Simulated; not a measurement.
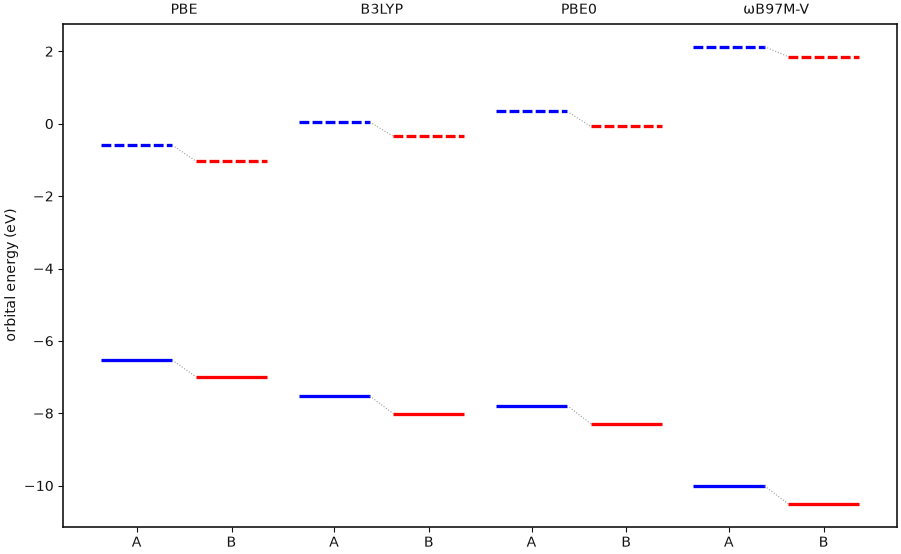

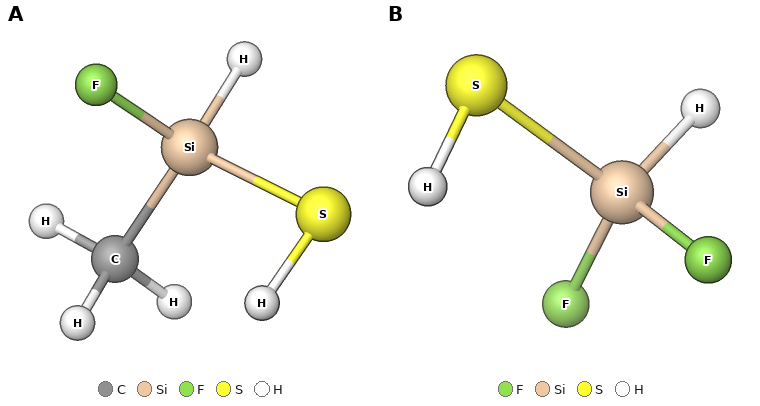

One change: A, CH₅FSSi (SMILES C[Si@@H](F)S), becomes B, SiH₂SF₂ (SMILES F[SiH](F)S). CH₃ on Si is replaced by F. HOMO (solid) and LUMO (dashed) computed in def2-TZVPP at PBE0-D4/def2-TZVP geometries, both minima by their frequencies, gas phase. Empty levels above zero depend strongly on the basis.

What does the change do to HOMO and LUMO?

Answer. PBE: the HOMO falls by 0.46 eV, the LUMO falls by 0.44 eV, and the separation goes from 5.94 to 5.96 eV. B3LYP: the HOMO falls by 0.49 eV, the LUMO falls by 0.40 eV, and the separation goes from 7.57 to 7.66 eV. PBE0: the HOMO falls by 0.50 eV, the LUMO falls by 0.42 eV, and the separation goes from 8.13 to 8.21 eV. ωB97M-V: the HOMO falls by 0.50 eV, the LUMO falls by 0.28 eV, and the separation goes from 12.14 to 12.36 eV.

Do the functionals agree on the effect?

Answer. They agree on the direction for both levels; the HOMO shift lies between −0.50 and −0.46 eV and the LUMO shift between −0.44 and −0.28 eV, while the separations themselves differ by up to 6.4 eV between functionals.
